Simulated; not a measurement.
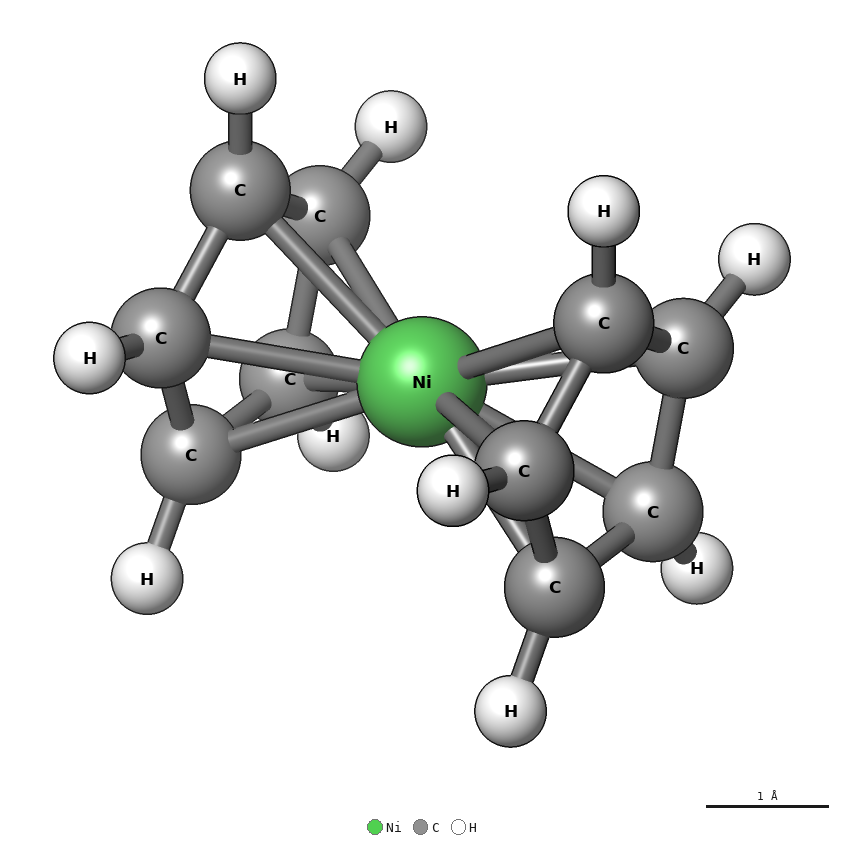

The species is neutral and a spin singlet. Geometry: a fixed input geometry, not necessarily a minimum. Basis: def2-SVP on H, C; pcseg-2 on Ni. Computed at fixed atoms with the program. R, U and RO name restricted, unrestricted and restricted open-shell orbitals; core potentials come with def2 and Stuttgart sets past Kr, some runs use density fitting (about 1 meV), and each entry rests on the lowest determinant that the runs found.

```xyz
21
charge 0, multiplicity 1
Ni    0.0000    0.0000    0.0000
C     1.2164    0.0000    1.8200
C     0.3759    1.1569    1.8200
C    -0.9841    0.7150    1.8200
C    -0.9841   -0.7150    1.8200
C     0.3759   -1.1569    1.8200
H     2.3014    0.0000    1.8200
H     0.7112    2.1888    1.8200
H    -1.8619    1.3527    1.8200
H    -1.8619   -1.3527    1.8200
H     0.7112   -2.1888    1.8200
C     1.2164    0.0000   -1.8200
C     0.3759    1.1569   -1.8200
C    -0.9841    0.7150   -1.8200
C    -0.9841   -0.7150   -1.8200
C     0.3759   -1.1569   -1.8200
H     2.3014    0.0000   -1.8200
H     0.7112    2.1888   -1.8200
H    -1.8619    1.3527   -1.8200
H    -1.8619   -1.3527   -1.8200
H     0.7112   -2.1888   -1.8200
```

Give total energies (hartree) and ⟨S²⟩ of the determinant for R-PBE0; R-ωB97X; RHF; U-PBE0.

| method | energy (Eh) | ⟨S²⟩ |
| --- | --- | --- |
| RHF | -1890.9376 | 0.00 |
| R-PBE0 | -1894.4316 | 0.00 |
| U-PBE0 | -1894.4666 | 1.01 |
| R-ωB97X | -1895.0568 | 0.00 |
